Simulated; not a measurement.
# Electrostatic potential of WSi₂P₄ bilayer

WSi₂P₄ bilayer between vacuum on both sides (r²SCAN-D4, 18 × 18 k-points in the plane). The curve is the electrostatic potential energy of an electron, averaged over planes parallel to the surface; zero is the valence edge.

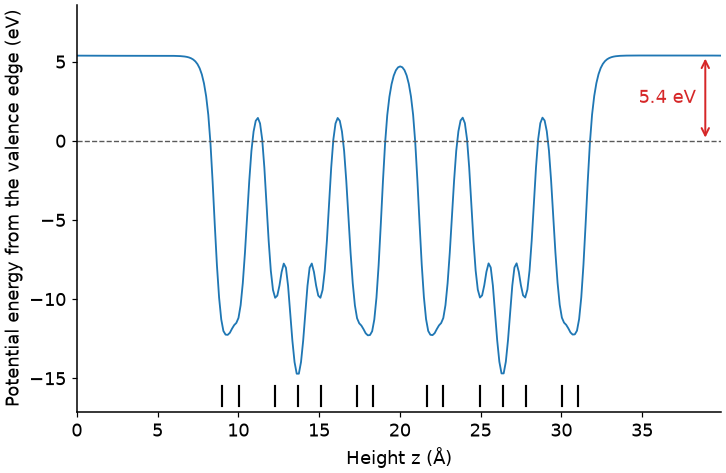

Away from the layers the potential is flat, and its height above the valence edge is the ionisation energy: 5.4 eV on both faces. The ticks at the foot mark the 14 atomic layers, 22.0 Å from the first to the last. Near the atoms the curve depends on how their cores are smoothed; only its flat parts count here. Whether such a sheet can be made isn't tested here.

Values given without a source come from calculations.

Measured cost: 2.2 min on 4 threads of Arm Neoverse V2, shared host (SCF, bands and DOS, r2SCAN-D4, Si2P4W, 14 atoms, k-mesh 18×18×1, cutoff 500 eV).
